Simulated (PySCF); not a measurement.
**What a change does: single-point calculation on AlHSF2**

System: AlHSF2.
Method of run A: RKS PBE-D4/def2-TZVPP, density fitting (PySCF 2.14.0).

The geometry comes from this level: PBE0-D4/def2-TZVP. Text and figures count atoms from 1; the logs count them from 0 in places.

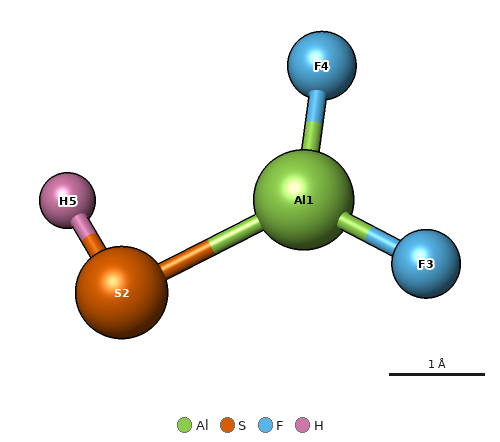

Figure 1. The input geometry (ball-and-stick view, seen at a tilt; atoms are numbered from 1 in the order of the input). Sticks mark near contacts.

**The input, run A**
```python
import json, numpy as np
from pyscf import gto, scf, dft, mp, cc
EV, BOHR = 27.211386245988, 0.529177210903
mol = gto.M(atom="""
Al 0.028739 -0.700815 0.179562
S 1.788995 0.220689 -0.649814
F -0.921692 -1.632810 -0.770476
F -0.379239 -0.481745 1.750295
H 2.092094 0.790636 0.530886
""", basis="def2-tzvpp", charge=0, spin=0, max_memory=8670, verbose=0)
def mean_field(mol, dm=None):
    mf = dft.RKS(mol, xc="pbe").density_fit()
    mf.conv_tol = 1e-9; mf.grids.level = 4
    mf.kernel(dm0=dm)
    if not mf.converged: mf = mf.newton().run(mf.mo_coeff, mf.mo_occ)
    assert mf.converged
    return mf
def d4(mol):
    from pyscf.dispersion.dftd4 import DFTD4Dispersion
    real = gto.M(atom=[(mol.atom_pure_symbol(i), mol.atom_coord(i)) for i in range(5)], unit='B', charge=mol.charge, spin=None, basis='def2-svp', verbose=0)
    r = DFTD4Dispersion(real, xc="pbe", atm=True).get_dispersion(grad=True); return r["energy"], r["gradient"]
def energy_and_gradient(mol, dm=None):
    mf = mean_field(mol, dm); e, g = d4(mol)
    return mf, (mf.e_tot + e) * EV, (mf.nuc_grad_method().kernel()[:5] + g) * EV / BOHR
out = {}
mf = mean_field(mol); e = d4(mol)[0]
out.update(energy=(mf.e_tot + e) * EV, converged=True, dispersion=e * EV)
out['s2'] = mf.spin_square()[0]; out['nelec'] = mol.nelec
print(f"Total energy {out['energy']:.6f} eV, <S^2> {out['s2']:.4f}")
json.dump(out, open("out.json", "w"), default=float)
```

Command:
```bash
OMP_NUM_THREADS=4 python run.py
```

Hardware: 4 threads of Arm Neoverse V1, 23 GiB of memory available, shared host.

**Output (run A)**
```
Total energy -22877.417766 eV, <S^2> 0.0000
```

The input of run B differs as follows (lines with − go, lines with + come):
```diff
-    mf = dft.RKS(mol, xc="pbe").density_fit()
+    mf = dft.RKS(mol, xc="pbe0").density_fit()
-    r = DFTD4Dispersion(real, xc="pbe", atm=True).get_dispersion(grad=True); return r["energy"], r["gradient"]
+    r = DFTD4Dispersion(real, xc="pbe0", atm=True).get_dispersion(grad=True); return r["energy"], r["gradient"]
```

How does run B compare with run A?

The total energies belong to different models, so their difference says nothing on which is more stable or more accurate. The functional changes from PBE to PBE0.

**Output (run B)**
```
Total energy -22878.870912 eV, <S^2> 0.0000
```

**The two runs side by side**

```tsv
quantity	run A	run B
outcome	converged	converged
total energy (hartree)	−840.729596	−840.782998
basis functions	160	160
wall time (shared host)	7.9 s	6.7 s
```
